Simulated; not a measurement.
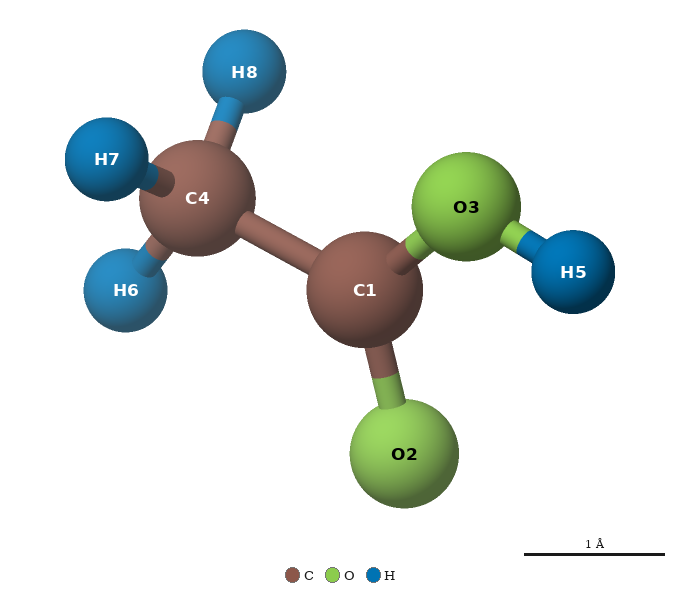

Charge +1, doublet. Geometry: a fixed input geometry, not necessarily a minimum. Basis: def2-SVP. Computed at fixed atoms with the program. R, U and RO name restricted, unrestricted and restricted open-shell orbitals; core potentials come with def2 and Stuttgart sets past Kr, some runs use density fitting (about 1 meV), and each entry rests on the lowest determinant that the runs found.

```xyz
8
charge 1, multiplicity 2
C    -0.0634    0.0020   -0.0580
O    -0.5049   -0.4635   -1.1422
O    -0.6241    0.9888    0.4765
C     1.1202   -0.6355    0.5663
H    -1.3884    1.3655    0.0326
H     1.4809   -1.4666   -0.0331
H     1.8881    0.1328    0.6711
H     0.8222   -0.9726    1.5606
```

Give total energies (hartree), correlation energies and ⟨S²⟩ of the determinant for U-MP2 (4 frozen); UHF.

| method | energy (Eh) | correlation (mEh) | ⟨S²⟩ |
| --- | --- | --- | --- |
| UHF | -227.3081 | – | 0.76 |
| U-MP2 (4 frozen) | -227.8857 | -577.6 | 0.76 |
